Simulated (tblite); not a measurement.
# Run report: C₃H₄F₃NO, geometry relaxation

- system: C₃H₄F₃NO (CF3C(O)NHCH3), SMILES CNC(=O)C(F)(F)F
- method: GFN2-xTB geometry optimisation, gas phase (tblite 0.8.0)

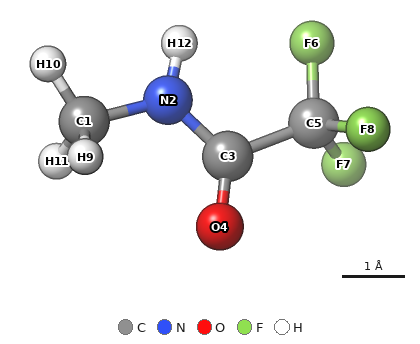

The input geometry (ball-and-stick view, seen at a tilt; atoms are numbered from 1 in the order of the input).

### Input file
```
{"job": {"xc": "GFN2-xTB", "basis": "xTB", "kind": "relax"}, "charge": 0, "multiplicity": 1}
C      1.895400     0.184100    -0.274500
N      0.512100     0.402300     0.095600
C     -0.414500    -0.523000    -0.176400
O     -0.227100    -1.570600    -0.741100
C     -1.846900    -0.131000     0.298200
F     -1.883700     1.080500     0.892200
F     -2.322700    -1.005900     1.187100
F     -2.702600    -0.080900    -0.724200
H      1.927000    -0.198800    -1.323300
H      2.443500     1.149700    -0.195700
H      2.360000    -0.579700     0.398400
H      0.276200     1.234000     0.617800
```

The first line tells a small driver script what to run in tblite; the rest is the geometry in Å.

Launched with:
```bash
OMP_NUM_THREADS=1 python <driver script> task.json out
```

### Log
```
step      E/eV     max force
  0    -806.85971    0.868
  1    -806.88529    0.455
  2    -806.89501    0.250
  3    -806.89600    0.142
  4    -806.89654    0.138
  5    -806.89671    0.057
  6    -806.89681    0.034
  7    -806.89688    0.021
  8    -806.89693    0.029
  9    -806.89705    0.046
 10    -806.89722    0.054
 11    -806.89749    0.051
 12    -806.89786    0.050
 13    -806.89838    0.063
 14    -806.89907    0.092
 15    -806.89998    0.099
 16    -806.90111    0.114
 17    -806.90258    0.127
 18    -806.90463    0.137
 19    -806.90744    0.205
 20    -806.91070    0.247
 21    -806.91267    0.216
 22    -806.89016    0.703
 23    -806.91638    0.107
 24    -806.91785    0.108
 25    -806.91562    0.499
 26    -806.92320    0.093
 27    -806.92532    0.090
 28    -806.92441    0.385
 29    -806.92908    0.067
 30    -806.93018    0.065
 31    -806.93164    0.118
 32    -806.93228    0.069
 33    -806.93300    0.055
 34    -806.93346    0.044
 35    -806.93373    0.043
 36    -806.93385    0.035
 37    -806.93399    0.031
 38    -806.93411    0.026
 39    -806.93425    0.027
 40    -806.93438    0.028
 41    -806.93449    0.026
 42    -806.93456    0.022
 43    -806.93461    0.018
 44    -806.93467    0.018
 45    -806.93473    0.018
 46    -806.93479    0.019
 47    -806.93483    0.018
 48    -806.93487    0.017
 49    -806.93491    0.016
 50    -806.93495    0.015
 51    -806.93498    0.012
 52    -806.93499    0.011
 53    -806.93501    0.013
 54    -806.93503    0.018
 55    -806.93506    0.018
 56    -806.93509    0.017
 57    -806.93511    0.019
 58    -806.93516    0.019
 59    -806.93521    0.030
 60    -806.93529    0.037
 61    -806.93537    0.033
 62    -806.93544    0.025
 63    -806.93551    0.030
 64    -806.93561    0.036
 65    -806.93576    0.048
 66    -806.93601    0.065
 67    -806.93636    0.074
 68    -806.93679    0.071
 69    -806.93720    0.072
 70    -806.93747    0.066
 71    -806.93772    0.106
 72    -806.93807    0.074
 73    -806.93862    0.059
 74    -806.93900    0.135
 75    -806.93978    0.066
 76    -806.94036    0.057
 77    -806.93151    0.510
 78    -806.94086    0.065
 79    -806.94116    0.043
 80    -806.94193    0.117
 81    -806.94230    0.057
 82    -806.94275    0.066
 83    -806.94310    0.083
 84    -806.94365    0.078
 85    -806.94405    0.096
 86    -806.94439    0.061
 87    -806.94483    0.052
 88    -806.94504    0.042
 89    -806.94518    0.045
 90    -806.94543    0.052
 91    -806.94576    0.054
 92    -806.94609    0.049
 93    -806.94651    0.066
 94    -806.94705    0.082
 95    -806.94735    0.097
 96    -806.94790    0.085
 97    -806.94817    0.055
 98    -806.94842    0.037
 99    -806.94851    0.033
100    -806.94861    0.020
101    -806.94864    0.010
102    -806.94865    0.007
103    -806.94866    0.005
104    -806.94866    0.005
105    -806.94866    0.007
106    -806.94867    0.009
107    -806.94868    0.009
108    -806.94868    0.006
109    -806.94869    0.005
110    -806.94869    0.004
```

### Trajectory as extended XYZ (Å, eV, eV/Å), 12 frames, from step=0 to step=110
```
12
Properties=species:S:1:pos:R:3:forces:R:3 step=0 energy=-806.85971
C     1.8954    0.1841   -0.2745    0.4960  -0.0370  -0.1350
N     0.5121    0.4023    0.0956    0.0730   0.0330   0.0210
C    -0.4145   -0.5230   -0.1764   -0.0080  -0.0060  -0.0030
O    -0.2271   -1.5706   -0.7411   -0.0120   0.0130  -0.0180
C    -1.8469   -0.1310    0.2982   -0.0020  -0.0010  -0.0010
F    -1.8837    1.0805    0.8922    0.0000  -0.0060   0.0030
F    -2.3227   -1.0059    1.1871    0.0010   0.0020   0.0030
F    -2.7026   -0.0809   -0.7242    0.0010  -0.0010  -0.0010
H     1.9270   -0.1988   -1.3233    0.0520   0.2680   0.7980
H     2.4435    1.1497   -0.1957   -0.3520  -0.7870  -0.1010
H     2.3600   -0.5797    0.3984   -0.2730   0.5860  -0.5260
H     0.2762    1.2340    0.6178    0.0250  -0.0650  -0.0410
12
Properties=species:S:1:pos:R:3:forces:R:3 step=10 energy=-806.89722
C     1.8957    0.1845   -0.2726   -0.0010   0.0000   0.0030
N     0.5122    0.3995    0.1003    0.0290  -0.0040  -0.0070
C    -0.4162   -0.5226   -0.1789    0.0120  -0.0210  -0.0200
O    -0.2324   -1.5668   -0.7521   -0.0030   0.0530   0.0110
C    -1.8480   -0.1318    0.2986    0.0220   0.0060  -0.0030
F    -1.8827    1.0794    0.8932   -0.0130   0.0000   0.0030
F    -2.3219   -1.0066    1.1889   -0.0050   0.0090  -0.0200
F    -2.7030   -0.0804   -0.7245   -0.0050  -0.0070   0.0250
H     1.9360   -0.1974   -1.2926   -0.0210  -0.0170   0.0110
H     2.4385    1.1225   -0.2096   -0.0200   0.0160  -0.0040
H     2.3615   -0.5523    0.3845   -0.0040   0.0090   0.0160
H     0.2772    1.2326    0.6186    0.0100  -0.0420  -0.0160
12
Properties=species:S:1:pos:R:3:forces:R:3 step=20 energy=-806.91070
C     1.9076    0.1697   -0.2399    0.0080  -0.0020  -0.0210
N     0.5234    0.3458    0.1425    0.0590   0.0470   0.0270
C    -0.4351   -0.4967   -0.2607   -0.0090   0.0460   0.0270
O    -0.2947   -1.4616   -0.9706   -0.0450   0.1780   0.1650
C    -1.8512   -0.1193    0.2943    0.0530  -0.0700  -0.0730
F    -1.8844    1.0796    0.9194    0.0710  -0.1290  -0.0980
F    -2.2740   -1.0215    1.1867    0.0170   0.0400  -0.0300
F    -2.7457   -0.0663   -0.6920   -0.0440   0.0240   0.0380
H     1.9326   -0.4205   -1.1546    0.0430   0.0080   0.0020
H     2.3579    1.1468   -0.4018    0.0230  -0.0340  -0.0810
H     2.4734   -0.3570    0.5336   -0.1000   0.0180  -0.0010
H     0.3070    1.1617    0.6972   -0.0740  -0.1260   0.0450
12
Properties=species:S:1:pos:R:3:forces:R:3 step=30 energy=-806.93018
C     1.9075    0.1634   -0.2252    0.0190  -0.0050  -0.0140
N     0.5269    0.3214    0.1691    0.0020   0.0310  -0.0110
C    -0.4471   -0.4591   -0.3117    0.0240  -0.0030  -0.0260
O    -0.3260   -1.3668   -1.0945    0.0390   0.0120  -0.0120
C    -1.8465   -0.1138    0.2748   -0.0260  -0.0090   0.0200
F    -1.8571    1.0730    0.9168   -0.0390   0.0090   0.0120
F    -2.2208   -1.0344    1.1703   -0.0230   0.0060   0.0450
F    -2.7877   -0.0551   -0.6636    0.0120   0.0080  -0.0210
H     1.9485   -0.5723   -1.0272   -0.0080   0.0190   0.0200
H     2.2999    1.1184   -0.5770    0.0250  -0.0600   0.0010
H     2.5048   -0.1904    0.6179   -0.0100   0.0350  -0.0340
H     0.3145    1.0765    0.8044   -0.0150  -0.0430   0.0200
12
Properties=species:S:1:pos:R:3:forces:R:3 step=40 energy=-806.93438
C     1.9089    0.1585   -0.2206    0.0120  -0.0020   0.0020
N     0.5293    0.3124    0.1798   -0.0060  -0.0040   0.0210
C    -0.4500   -0.4388   -0.3358   -0.0060   0.0220  -0.0060
O    -0.3354   -1.3021   -1.1678    0.0080  -0.0040   0.0050
C    -1.8483   -0.1123    0.2736    0.0030  -0.0020  -0.0020
F    -1.8648    1.0723    0.9207   -0.0120  -0.0010  -0.0140
F    -2.2072   -1.0360    1.1739    0.0040   0.0000  -0.0040
F    -2.7965   -0.0595   -0.6577    0.0030  -0.0030   0.0070
H     1.9592   -0.6492   -0.9490   -0.0100   0.0250   0.0070
H     2.2777    1.0817   -0.6693   -0.0060  -0.0190  -0.0090
H     2.5254   -0.0916    0.6435   -0.0070  -0.0030  -0.0070
H     0.3187    1.0253    0.8627    0.0190  -0.0090  -0.0010
12
Properties=species:S:1:pos:R:3:forces:R:3 step=50 energy=-806.93495
C     1.9087    0.1550   -0.2190    0.0020   0.0020   0.0020
N     0.5326    0.3070    0.1948   -0.0070   0.0020  -0.0030
C    -0.4498   -0.4286   -0.3374   -0.0100   0.0110  -0.0030
O    -0.3340   -1.2807   -1.1808    0.0030  -0.0040  -0.0050
C    -1.8501   -0.1104    0.2707    0.0090  -0.0030   0.0000
F    -1.8775    1.0762    0.9132    0.0010  -0.0050  -0.0100
F    -2.1989   -1.0356    1.1740    0.0000   0.0090   0.0050
F    -2.7995   -0.0706   -0.6598    0.0090  -0.0020   0.0070
H     1.9540   -0.6630   -0.9355   -0.0050   0.0030   0.0060
H     2.2682    1.0703   -0.6902   -0.0030   0.0050  -0.0010
H     2.5350   -0.0766    0.6424    0.0040  -0.0090  -0.0010
H     0.3283    1.0177    0.8816   -0.0030  -0.0090   0.0020
12
Properties=species:S:1:pos:R:3:forces:R:3 step=60 energy=-806.93529
C     1.9068    0.1554   -0.2179    0.0040  -0.0040  -0.0030
N     0.5326    0.3062    0.2012   -0.0080  -0.0160  -0.0040
C    -0.4476   -0.4281   -0.3368   -0.0220   0.0290  -0.0080
O    -0.3301   -1.2739   -1.1863    0.0040  -0.0080   0.0000
C    -1.8483   -0.1100    0.2687    0.0080  -0.0050   0.0020
F    -1.8793    1.0862    0.8935   -0.0110  -0.0090  -0.0150
F    -2.1909   -1.0225    1.1874   -0.0050   0.0080   0.0010
F    -2.7981   -0.0895   -0.6617    0.0020   0.0010   0.0200
H     1.9419   -0.6543   -0.9442    0.0150  -0.0030  -0.0050
H     2.2672    1.0741   -0.6814    0.0020   0.0070   0.0090
H     2.5370   -0.0917    0.6361    0.0000   0.0040   0.0040
H     0.3258    1.0088    0.8954    0.0120  -0.0050  -0.0010
12
Properties=species:S:1:pos:R:3:forces:R:3 step=70 energy=-806.93747
C     1.9079    0.1541   -0.2142   -0.0070  -0.0120   0.0100
N     0.5339    0.2814    0.2153   -0.0220  -0.0320  -0.0010
C    -0.4518   -0.4261   -0.3507   -0.0150   0.0630   0.0150
O    -0.3370   -1.2407   -1.2295   -0.0120  -0.0190  -0.0230
C    -1.8526   -0.1041    0.2602    0.0450  -0.0060   0.0010
F    -1.9012    1.1408    0.7784   -0.0100   0.0080  -0.0100
F    -2.1482   -0.9385    1.2673    0.0250  -0.0130   0.0100
F    -2.8256   -0.1948   -0.6395    0.0280   0.0050   0.0050
H     1.9450   -0.6014   -0.9957   -0.0090  -0.0110  -0.0220
H     2.2707    1.1038   -0.6082   -0.0010   0.0010   0.0050
H     2.5376   -0.1565    0.6189    0.0070   0.0040   0.0210
H     0.3382    0.9427    0.9518   -0.0290   0.0120  -0.0100
12
Properties=species:S:1:pos:R:3:forces:R:3 step=80 energy=-806.94193
C     1.9067    0.1405   -0.1939   -0.0100   0.0090   0.0200
N     0.5346    0.2114    0.2536   -0.0760  -0.0220  -0.0370
C    -0.4627   -0.3988   -0.4021    0.0410   0.0500   0.0980
O    -0.3703   -1.1211   -1.3594    0.0440   0.0240  -0.0460
C    -1.8461   -0.0850    0.2431   -0.0350  -0.0140   0.0100
F    -1.9605    1.2236    0.5554    0.0100  -0.0750  -0.0060
F    -2.0081   -0.7596    1.3966    0.0010   0.0490  -0.0530
F    -2.8573   -0.3941   -0.5580    0.0210   0.0080   0.0640
H     1.9473   -0.5462   -1.0363    0.0000  -0.0170  -0.0070
H     2.2504    1.1256   -0.5119    0.0060   0.0040  -0.0060
H     2.5499   -0.2213    0.6074   -0.0110  -0.0250   0.0120
H     0.3330    0.7857    1.0597    0.0090   0.0100  -0.0490
12
Properties=species:S:1:pos:R:3:forces:R:3 step=90 energy=-806.94543
C     1.9038    0.1293   -0.1812    0.0060   0.0070  -0.0130
N     0.5296    0.1915    0.2588    0.0020   0.0360   0.0370
C    -0.4655   -0.3831   -0.4263   -0.0240  -0.0060  -0.0150
O    -0.3696   -1.0476   -1.4246   -0.0120  -0.0160  -0.0040
C    -1.8428   -0.0878    0.2400   -0.0120   0.0040   0.0010
F    -1.9836    1.2348    0.4656   -0.0240  -0.0020   0.0140
F    -1.9447   -0.6815    1.4435    0.0260   0.0080  -0.0180
F    -2.8728   -0.4810   -0.4939    0.0130  -0.0090  -0.0030
H     1.9483   -0.5234   -1.0509   -0.0130  -0.0080   0.0120
H     2.2517    1.1245   -0.4591    0.0390   0.0100   0.0000
H     2.5384   -0.2691    0.6099   -0.0150  -0.0060   0.0040
H     0.3241    0.7540    1.0721    0.0140  -0.0190  -0.0140
12
Properties=species:S:1:pos:R:3:forces:R:3 step=100 energy=-806.94861
C     1.9058    0.1195   -0.1746    0.0030  -0.0010   0.0000
N     0.5273    0.2138    0.2464   -0.0030   0.0080   0.0090
C    -0.4700   -0.3467   -0.4480   -0.0090  -0.0170  -0.0050
O    -0.3781   -0.9816   -1.4660    0.0000   0.0030  -0.0010
C    -1.8439   -0.0848    0.2374   -0.0070   0.0010   0.0020
F    -2.0692    1.2361    0.3777    0.0030   0.0020   0.0010
F    -1.8658   -0.5974    1.4833   -0.0010   0.0030  -0.0150
F    -2.8649   -0.5995   -0.4310    0.0120  -0.0010   0.0110
H     1.9342   -0.4808   -1.0821    0.0060   0.0100   0.0070
H     2.3074    1.1125   -0.3802    0.0010  -0.0160   0.0000
H     2.5047   -0.3603    0.6002   -0.0030   0.0060  -0.0110
H     0.3295    0.7299    1.0909   -0.0030   0.0020   0.0010
12
Properties=species:S:1:pos:R:3:forces:R:3 step=110 energy=-806.94869
C     1.9055    0.1195   -0.1741   -0.0020   0.0010   0.0010
N     0.5261    0.2168    0.2441   -0.0010   0.0000   0.0000
C    -0.4704   -0.3482   -0.4484    0.0030   0.0000   0.0010
O    -0.3783   -0.9848   -1.4651    0.0020  -0.0010  -0.0010
C    -1.8437   -0.0851    0.2375    0.0010   0.0010   0.0000
F    -2.0724    1.2363    0.3677   -0.0020   0.0010   0.0000
F    -1.8608   -0.5877    1.4873   -0.0030   0.0000  -0.0010
F    -2.8642   -0.6089   -0.4239    0.0010   0.0000   0.0040
H     1.9335   -0.4649   -1.0915    0.0000   0.0000  -0.0010
H     2.3152    1.1123   -0.3613    0.0000   0.0010  -0.0010
H     2.4990   -0.3776    0.5935    0.0010  -0.0010   0.0000
H     0.3273    0.7331    1.0883    0.0010  -0.0020  -0.0010
```

### Results in brief

- outcome: converged
- total energy: −806.9487 eV
- hardware: 1 CPU thread, shared host
- peak memory: 0.18 GiB

The GFN2-xTB geometry optimisation behind this (12 atoms in its input) took 0.37 s of wall time on one thread of AMD EPYC 9R14. The machine was shared with other jobs.
